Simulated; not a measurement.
**BCl2H2N: molecular dynamics**

Purpose: to follow the molecule's vibrations and see whether its bonds hold. The start is relaxed first. Runs: 40 steps of 2.5 fs at constant energy, with velocities drawn for 500 K; 250 steps of 0.5 fs under a Langevin thermostat at 400 K. SMILES of the start: NB(Cl)Cl.

Program: an electronic-structure code. Level of theory: RKS CAM-B3LYP/STO-3G. These are calculated values, not measurements.

## (1) The system as given

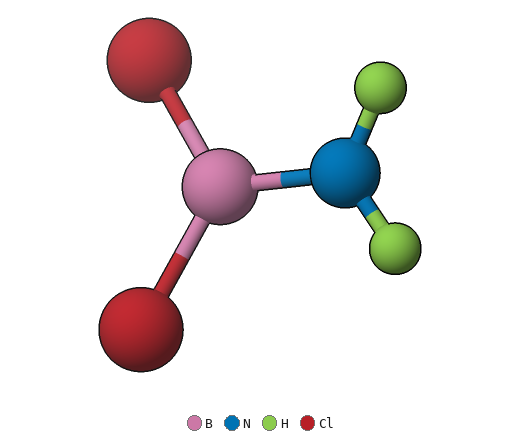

The starting structure, seen from a chosen angle (boron pink, nitrogen blue, hydrogen green, chlorine red).

As a file:

```xyz
6

B     0.0000    0.0000    0.0000
N     0.0000    0.0000    1.5500
H    -0.8770   -0.2713    2.0800
H     0.8770    0.2713    2.0800
Cl    1.6108    0.0000   -0.9300
Cl   -1.6108    0.0000   -0.9300
```

## (2) Relaxing the start

input.yaml reads:

```yaml
crystal:
  periodic: [false, false, false]
  atoms:
    - { symbol: B, position_ang: [0.0, 0.0, 0.0] }
    - { symbol: "N", position_ang: [0.0, 0.0, 1.55] }
    - { symbol: H, position_ang: [-0.877, -0.2713, 2.08] }
    - { symbol: H, position_ang: [0.877, 0.2713, 2.08] }
    - { symbol: Cl, position_ang: [1.6108, 0.0, -0.93] }
    - { symbol: Cl, position_ang: [-1.6108, 0.0, -0.93] }
basis:
  gaussian: { orbitals: STO-3G }
hamiltonian:
  xc: cam_b3lyp
relax:
  f_tol: 0.02
  max_steps: 40
```

Launch:

```
$ dft run input.yaml --threads 1 --pin off --max-ram 2048MiB --backend cpu --events-out ev --progress --plain --runs-dir out
```

Standard output (excerpt; [...] marks lines left out):

```text
Warning: RAYON_NUM_THREADS=1 ignored (pool sized by the plan → 1); use --threads N
[...]
Functional definition: CAM-B3LYP
[...]
400 factors; integrals over basis functions are off by at most 1.6e-5 eV
155 factors; integrals over basis functions are off by at most 7.4e-7 eV
[...]
mean field -26944.07411418 eV, -990.1764603468 hartree, gradient 4.3e-6 eV, S^2 0.000000; 0 other end points of the search recorded, 0 dependent functions left out
[...]
reference -26944.07420068 eV, -990.1764635254 hartree; 24, 24 occupied and 6, 6 virtual orbitals, 400 factors
relax step   1: F+E_penalty+E_count = -26944.07411418 eV  Δ(F+E_penalty+E_count) = +0.000e0 eV  max|allowed force component| = 5.474e0 eV/Å  Δτ_max = 0.0000 Å  (23 SCF iters, accepted)
[...]
relax step   5: F+E_penalty+E_count = -26944.94448461 eV  Δ(F+E_penalty+E_count) = -6.139e-3 eV  max|allowed force component| = 6.613e-2 eV/Å  Δτ_max = 0.0178 Å  (26 SCF iters, accepted)
[...]
relax step   6: F+E_penalty+E_count = -26944.94508566 eV  Δ(F+E_penalty+E_count) = -6.010e-4 eV  max|allowed force component| = 1.053e-2 eV/Å  Δτ_max = 0.0076 Å  (20 SCF iters, accepted)
400 factors; integrals over basis functions are off by at most 1.9e-5 eV
155 factors; integrals over basis functions are off by at most 6.4e-7 eV
[...]
mean field -26944.94508566 eV, -990.2084679582 hartree, gradient 1.5e-5 eV, S^2 0.000000; 1 other end points of the search recorded, 0 dependent functions left out
[...]
reference -26944.94516915 eV, -990.2084710265 hartree; 24, 24 occupied and 6, 6 virtual orbitals, 400 factors
Total energy: -26944.94516915 eV, -990.2084710265 hartree
Atom 0 at     0.000000     0.000000     0.058533 Å, force    -0.000000     0.000000    -0.010534 eV/Å
Atom 1 at    -0.000000    -0.000000     1.439610 Å, force    -0.000000     0.000000     0.000065 eV/Å
Atom 2 at    -0.867382    -0.063230     2.003882 Å, force    -0.006021    -0.000929     0.002878 eV/Å
Atom 3 at     0.867382     0.063230     2.003882 Å, force     0.006021     0.000929     0.002878 eV/Å
Atom 4 at     1.550587     0.113625    -0.827954 Å, force    -0.001111    -0.000359     0.002357 eV/Å
Atom 5 at    -1.550587    -0.113625    -0.827954 Å, force     0.001111     0.000359     0.002357 eV/Å
Dipole moment:    -0.000000    -0.000000     0.825293 e Å
```

Wall time 11 s (1 thread of Arm Neoverse V1, shared host); peak memory 0.12 GiB.

Relaxation path:

| step | energy from step 1 (eV) | largest force component (eV/Å) |
| --- | --- | --- |
| 1 | 0.0000 | 5.4743 |
| 2 | -0.8140 | 0.9190 |
| 3 | -0.8617 | 0.8140 |
| 4 | -0.8642 | 0.4631 |
| 5 | -0.8704 | 0.0661 |
| 6 | -0.8710 | 0.0105 |

Step 1 is the start.

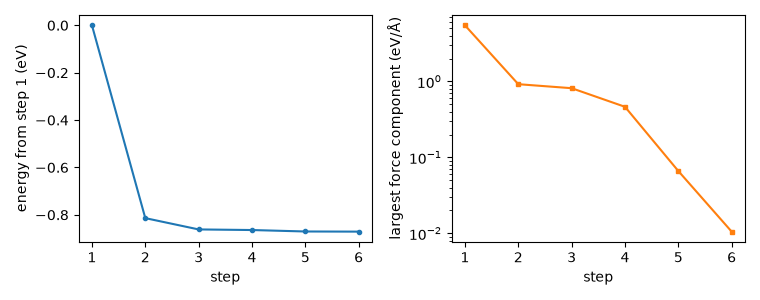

Energy and largest force along the relaxation.

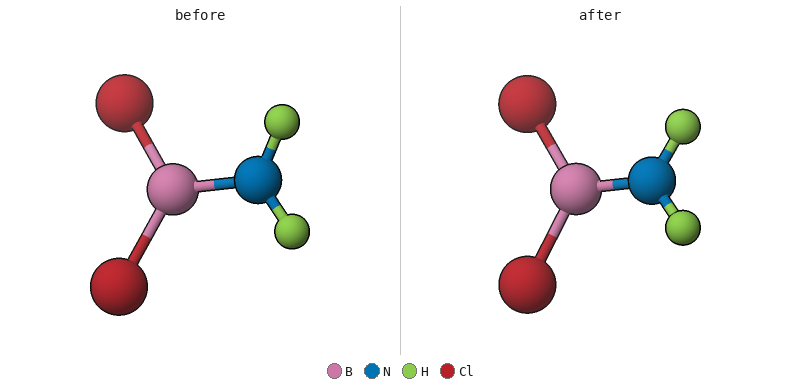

The structure before (left) and after (right), drawn at the same scale.

After: Bond lengths: B1–N2 1.381 Å, N2–H3 1.037 Å, N2–H4 1.037 Å, B1–Cl5 1.790 Å, B1–Cl6 1.790 Å. Angles: B1–N2–H3 123.0°, B1–N2–H4 123.0°, H3–N2–H4 114.0°, N2–B1–Cl5 119.7°, N2–B1–Cl6 119.7°, Cl5–B1–Cl6 120.6°.

## (3) Run 1

40 steps of 2.5 fs at constant energy, with velocities drawn for 500 K, from the relaxed start.

input.yaml reads:

```yaml
crystal:
  periodic: [false, false, false]
  atoms:
    - { symbol: B, position_ang: [0.0, 0.0, 0.058533] }
    - { symbol: "N", position_ang: [0.0, 0.0, 1.43961] }
    - { symbol: H, position_ang: [-0.867382, -0.06323, 2.003882] }
    - { symbol: H, position_ang: [0.867382, 0.06323, 2.003882] }
    - { symbol: Cl, position_ang: [1.550587, 0.113625, -0.827954] }
    - { symbol: Cl, position_ang: [-1.550587, -0.113625, -0.827954] }
basis:
  gaussian: { orbitals: STO-3G }
hamiltonian:
  xc: cam_b3lyp
md:
  timestep: 2.5
  n_steps: 40
  ensemble: nve
  temperature: 500.0
  initial_velocities: maxwell_boltzmann
  seed: 725703
```

Launch:

```
$ dft run input.yaml --threads 1 --pin off --max-ram 2048MiB --backend cpu --events-out ev --progress --plain --runs-dir out
```

Standard output (excerpt; [...] marks lines left out):

```text
Warning: RAYON_NUM_THREADS=1 ignored (pool sized by the plan → 1); use --threads N
[...]
[... 1 set-up line as earlier in the session ...]
[...]
403 factors; integrals over basis functions are off by at most 1.3e-5 eV
155 factors; integrals over basis functions are off by at most 6.4e-7 eV
[...]
mean field -26944.94507052 eV, -990.2084674020 hartree, gradient 4.6e-5 eV, S^2 0.000000; 0 other end points of the search recorded, 0 dependent functions left out
[...]
reference -26944.94515402 eV, -990.2084704703 hartree; 24, 24 occupied and 6, 6 virtual orbitals, 403 factors
md step     0: t =     0.00 fs  T =   500.0 K  F+E_penalty+E_count = -26944.94507052 eV  E_kin = 0.258520 eV  conserved = -26944.68655053 eV  (22 SCF iters)
[...]
md step    10: t =    25.00 fs  T =   310.2 K  F+E_penalty+E_count = -26944.83279302 eV  E_kin = 0.160371 eV  conserved = -26944.67242241 eV  (24 SCF iters)
[...]
md step    39: t =    97.50 fs  T =   431.0 K  F+E_penalty+E_count = -26944.71351915 eV  E_kin = 0.222837 eV  conserved = -26944.49068233 eV  (24 SCF iters)
[...]
md step    40: t =   100.00 fs  T =   302.6 K  F+E_penalty+E_count = -26944.45117283 eV  E_kin = 0.156441 eV  conserved = -26944.29473201 eV  (21 SCF iters)
Total energy: -26944.45125659 eV, -990.1903200748 hartree
Atom 0 at    -0.038458    -0.008439     0.062911 Å, force     1.730536     0.171376    -2.038498 eV/Å
Atom 1 at    -0.006868     0.000484     1.402806 Å, force     0.462545     0.137803     6.374353 eV/Å
Atom 2 at    -0.921669    -0.118878     2.050872 Å, force     2.868575     0.452442    -1.958504 eV/Å
Atom 3 at     0.955081     0.145592     1.999224 Å, force    -3.333166    -0.598913    -1.999104 eV/Å
Atom 4 at     1.555186     0.112730    -0.825706 Å, force    -0.629424    -0.014145     0.284964 eV/Å
Atom 5 at    -1.541694    -0.111108    -0.818199 Å, force    -1.099066    -0.148562    -0.663211 eV/Å
Dipole moment:    -0.061190    -0.001479     0.881830 e Å
```

It took 56 s on 1 thread of Arm Neoverse V1, shared host; peak memory 0.089 GiB.

## (4) What the atoms did

One step in 3; energies are changes from step 0:

| time (fs) | T (K) | potential energy change (meV/atom) | total energy change (meV/atom) |
| --- | --- | --- | --- |
| 0.0 | 500 | 0.0 | 0.00 |
| 7.5 | 183 | 26.9 | -0.39 |
| 15.0 | 85 | 35.1 | -0.66 |
| 22.5 | 369 | 8.9 | -2.37 |
| 30.0 | 299 | 15.2 | -2.07 |
| 37.5 | 107 | 32.6 | -1.26 |
| 45.0 | 243 | 20.2 | -1.95 |
| 52.5 | 375 | 8.8 | -1.97 |
| 60.0 | 129 | 31.7 | -0.33 |
| 67.5 | 170 | 28.3 | -0.16 |
| 75.0 | 409 | 8.4 | 0.55 |
| 82.5 | 186 | 31.1 | 4.06 |
| 90.0 | 152 | 41.0 | 11.02 |
| 97.5 | 431 | 38.6 | 32.64 |
| 100.0 | 303 | 82.3 | 65.30 |

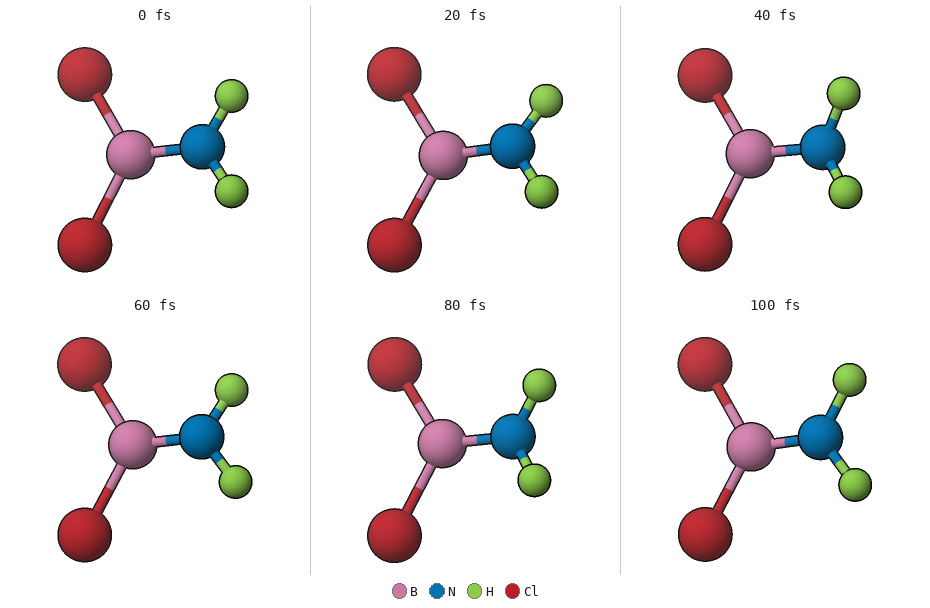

Six frames of the run, seen from a chosen angle. Sticks join atoms within a bonding distance in each frame.

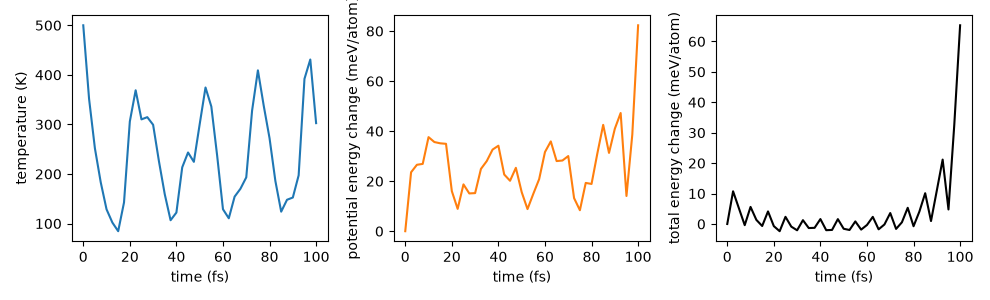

Time series of the run, each on its own scale.

(Part 1 of 2 ends here.)
